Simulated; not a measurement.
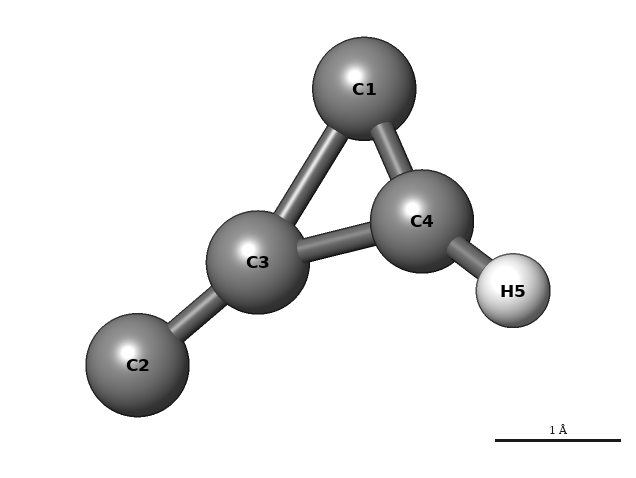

The atoms are numbered. Charge −1, singlet. Computed geometry: PBE-D4/def2-SVPD optimisation. No frequency run is at hand to confirm it as a minimum.

Which atoms are bonded, and how long are the bonds?

```tsv
bond	length (Å)
C1–C3	1.629
C1–C4	1.320
C2–C3	1.287
C3–C4	1.481
C4–H5	1.094
```

The calculation behind this (5 atoms in its input) took 12 s of wall time on 2 threads of Arm Neoverse V2. The host was shared, and the program was a development build.
